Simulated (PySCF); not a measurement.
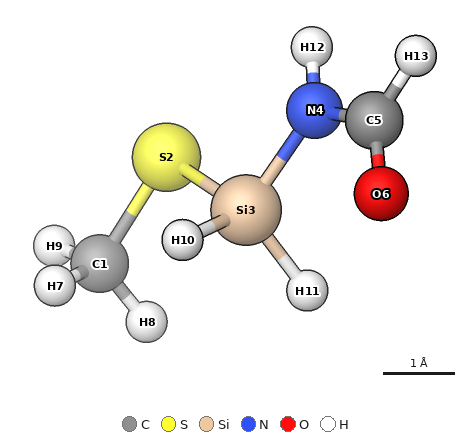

Fig. 1: The structure (ball-and-stick view, seen at a tilt; atoms are numbered from 1 in the order of the input).

**What a change does: excited-state calculation on C2H7NOSSi**

System: C2H7NOSSi, SMILES CS[SiH2]NC=O.
Method of run 1: TDDFT CAM-B3LYP/def2-SVPD, vertical, gas phase, core orbitals frozen in the response (PySCF 2.14.0).

The geometry comes from this level: PBE0-D3(BJ)/def2-SVP. Text and figures count atoms from 1; the logs count them from 0 in places.

### Input, run 1
```
{"job": {"kind": "uv", "xc": "CAM-B3LYP", "basis": "def2-SVPD", "ip": true}, "charge": 0, "multiplicity": 1}
C     -2.346814    -0.197033     0.571337
S     -0.747901     0.225132     1.336441
Si     0.554801    -0.467321    -0.214806
N      2.156410    -0.089040     0.443276
C      3.237030    -0.416804    -0.313685
O      3.132099    -0.948982    -1.396439
H     -2.433645    -1.278228     0.392174
H     -2.499455     0.351775    -0.368900
H     -3.125565     0.104004     1.284289
H      0.392276    -1.931384    -0.433573
H      0.307014     0.266482    -1.486938
H      2.310585     0.353789     1.342790
H      4.222911    -0.159500     0.140633
```

The first line tells a small driver script what to run in PySCF; the rest is the geometry in Å.

Hardware: 1 CPU thread, shared host.

### Output (run 1)
```
coarse grid: 11912 points
cycle   1  E = -897.4482892546  dE =  6.801e-01  |g| = 8.272e-01  |ddm| = 4.547e+00
cycle   2  E = -897.1945949783  dE =  2.537e-01  |g| = 1.450e+00  |ddm| = 2.218e+00
cycle   3  E = -897.5951914920  dE = -4.006e-01  |g| = 1.304e-01  |ddm| = 1.420e+00
cycle   4  E = -897.5982513091  dE = -3.060e-03  |g| = 6.623e-02  |ddm| = 1.985e-01
cycle   5  E = -897.5991745286  dE = -9.232e-04  |g| = 1.095e-02  |ddm| = 6.953e-02
cycle   6  E = -897.5992075617  dE = -3.303e-05  |g| = 3.858e-03  |ddm| = 2.275e-02
cycle   7  E = -897.5992128471  dE = -5.285e-06  |g| = 8.886e-04  |ddm| = 8.672e-03
final grid: 105896 points
cycle   8  E = -897.7104311718  dE = -1.729e-05  |g| = 3.586e-03  |ddm| = 3.901e-02
cycle   9  E = -897.7104285874  dE =  2.584e-06  |g| = 5.293e-03  |ddm| = 8.265e-03
cycle  10  E = -897.7104340192  dE = -5.432e-06  |g| = 5.867e-04  |ddm| = 4.117e-03
cycle  11  E = -897.7104340916  dE = -7.242e-08  |g| = 1.720e-04  |ddm| = 7.137e-04
cycle  12  E = -897.7104341000  dE = -8.400e-09  |g| = 4.794e-05  |ddm| = 3.186e-04
cycle  13  E = -897.7104341007  dE = -6.821e-10  |g| = 1.469e-05  |ddm| = 7.817e-05
converged SCF energy = -897.7104341007

Static polarisability (au): isotropic 83.732, principal 63.989 80.313 106.895

Singlet excitations
state   eV       nm        f      main configurations
  1   5.4834    226.1   0.00080   H->L 0.82
  2   5.6056    221.2   0.00081   H-1->L+2 0.95
  3   6.3655    194.8   0.02739   H->L+1 0.75, H->L+4 0.19
  4   6.8595    180.7   0.00219   H->L+3 0.76, H->L+5 0.17
  5   7.0387    176.1   0.04627   H->L+2 0.50, H-2->L+2 0.21, H-1->L 0.14
  6   7.1442    173.5   0.00867   H->L+5 0.36, H-2->L 0.34, H->L+3 0.09
  7   7.1766    172.8   0.01415   H-2->L+2 0.38, H->L+2 0.35, H-1->L 0.13
  8   7.1865    172.5   0.00079   H-2->L 0.41, H->L+5 0.28
  9   7.3445    168.8   0.00023   H->L+4 0.44, H->L+7 0.18, H->L+1 0.17
 10   7.5526    164.2   0.15339   H-3->L 0.63, H->L+2 0.09

Triplet excitations (Tamm-Dancoff, eV): 5.0987 5.1215 5.4266 6.0054
Vertical ionisation energy (delta-SCF) = 9.2831 eV
```

Run 2 used a changed input.

### The two runs side by side

```tsv
quantity	run 1	run 2
outcome	converged	converged
total energy (hartree)	−897.710434	−897.717235
HOMO (eV)	−8.42	−8.95
LUMO (eV)	0.60	1.44
dipole moment (D)	2.67	2.62
lowest excitation (eV)	5.48	5.57
SCF iterations	13	14
strongest computed line (eV)	7.55	7.67
basis functions	190	190
wall time (shared host)	2.2 min	88 s
```

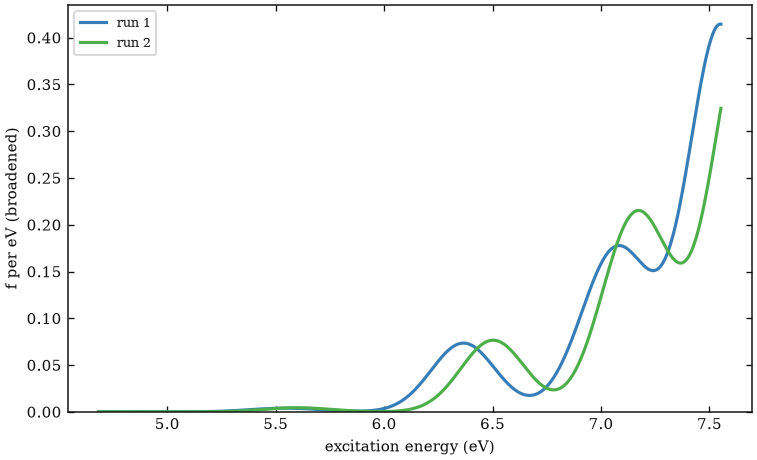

Fig. 2: Absorption of the two runs from their computed states, each broadened by a Gaussian of 0.35 eV full width; the range ends where the shorter list of states ends.

Which change of the input explains these differences?

The change (lines with − go, lines with + come):
```diff
-"xc": "CAM-B3LYP"
+"xc": "wB97X-D"
```

The total energies belong to different methods, so their difference says nothing on which is more stable or more accurate. The HOMO goes from −8.42 to −8.95 eV. The LUMO goes from 0.60 to 1.44 eV. The dipole moment goes from 2.67 to 2.62 D. The lowest excitation goes from 5.48 to 5.57 eV. The strongest computed line goes from 7.55 to 7.67 eV (the strongest in each run, whichever transition that is). The functional changes from CAM-B3LYP to wB97X-D. The SCF takes 14 iterations against 13.

### Output (run 2)
```
coarse grid: 11912 points
cycle   1  E = -897.4530478947  dE =  6.824e-01  |g| = 8.359e-01  |ddm| = 4.427e+00
cycle   2  E = -897.2830521695  dE =  1.700e-01  |g| = 1.316e+00  |ddm| = 2.084e+00
cycle   3  E = -897.6065658316  dE = -3.235e-01  |g| = 1.101e-01  |ddm| = 1.200e+00
cycle   4  E = -897.6089020106  dE = -2.336e-03  |g| = 5.465e-02  |ddm| = 1.782e-01
cycle   5  E = -897.6095647417  dE = -6.627e-04  |g| = 9.471e-03  |ddm| = 6.514e-02
cycle   6  E = -897.6095930652  dE = -2.832e-05  |g| = 3.629e-03  |ddm| = 2.327e-02
cycle   7  E = -897.6095984568  dE = -5.392e-06  |g| = 8.455e-04  |ddm| = 9.079e-03
final grid: 105896 points
cycle   8  E = -897.7172237580  dE = -7.681e-05  |g| = 6.965e-03  |ddm| = 1.029e-01
cycle   9  E = -897.7172249826  dE = -1.225e-06  |g| = 7.053e-03  |ddm| = 1.930e-02
cycle  10  E = -897.7172351632  dE = -1.018e-05  |g| = 8.843e-04  |ddm| = 6.597e-03
cycle  11  E = -897.7172353164  dE = -1.532e-07  |g| = 6.064e-04  |ddm| = 1.476e-03
cycle  12  E = -897.7172353983  dE = -8.181e-08  |g| = 1.324e-04  |ddm| = 9.352e-04
cycle  13  E = -897.7172354048  dE = -6.586e-09  |g| = 4.669e-05  |ddm| = 2.895e-04
cycle  14  E = -897.7172354058  dE = -9.295e-10  |g| = 1.608e-05  |ddm| = 1.197e-04
converged SCF energy = -897.7172354058

Static polarisability (au): isotropic 83.448, principal 63.816 79.915 106.613

Singlet excitations
state   eV       nm        f      main configurations
  1   5.5707    222.6   0.00102   H->L 0.85
  2   5.6434    219.7   0.00069   H-1->L+1 0.95
  3   6.5023    190.7   0.02854   H->L+2 0.78, H->L+4 0.17
  4   7.0154    176.7   0.00026   H->L+3 0.53, H->L+5 0.42
  5   7.1320    173.8   0.05872   H->L+1 0.42, H-2->L+1 0.28, H-1->L 0.13
  6   7.2470    171.1   0.01819   H-2->L+1 0.41, H->L+1 0.40
  7   7.2910    170.1   0.00883   H->L+3 0.30, H-2->L 0.26, H->L+5 0.26
  8   7.3438    168.8   0.00067   H-2->L 0.51, H->L+5 0.18, H->L+3 0.09
  9   7.5845    163.5   0.00252   H->L+4 0.42, H->L+7 0.22, H->L+2 0.16
 10   7.6658    161.7   0.15108   H-3->L 0.64, H->L+1 0.12

Triplet excitations (Tamm-Dancoff, eV): 5.1778 5.2538 5.5333 6.1578
Vertical ionisation energy (delta-SCF) = 9.3035 eV
```
